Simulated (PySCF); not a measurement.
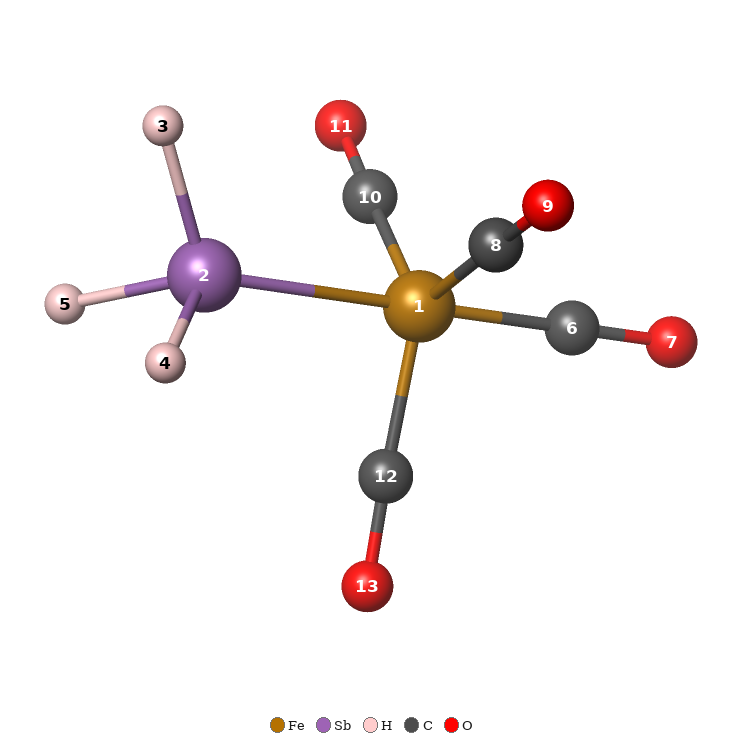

The atoms are numbered. Charge 0, singlet. The geometry was computed by an optimisation with PBE0-D3(BJ)/def2-SVP. No frequency run is at hand to confirm it as a minimum.

What are the angles Sb2–Fe1–C6, Sb2–Fe1–C8, C6–Fe1–C8, C8–Fe1–C10, Fe1–Sb2–H3, Fe1–Sb2–H4, Fe1–Sb2–H5, Fe1–C6–O7, Fe1–C8–O9, Fe1–C12–O13?

```csv
angle,degrees
Sb2–Fe1–C6,179.7
Sb2–Fe1–C8,89.1
C6–Fe1–C8,90.7
C8–Fe1–C10,119.8
Fe1–Sb2–H3,119.6
Fe1–Sb2–H4,120.0
Fe1–Sb2–H5,119.9
Fe1–C6–O7,179.9
Fe1–C8–O9,178.4
Fe1–C12–O13,178.2
```

Time and hardware: the PBE0-D3(BJ)/def2-SVP geometry optimisation behind this (13 atoms in its input) took 3.6 min on one thread of Arm Neoverse V2, with a peak memory of 0.9 GiB. The host was shared, so the time is rough.
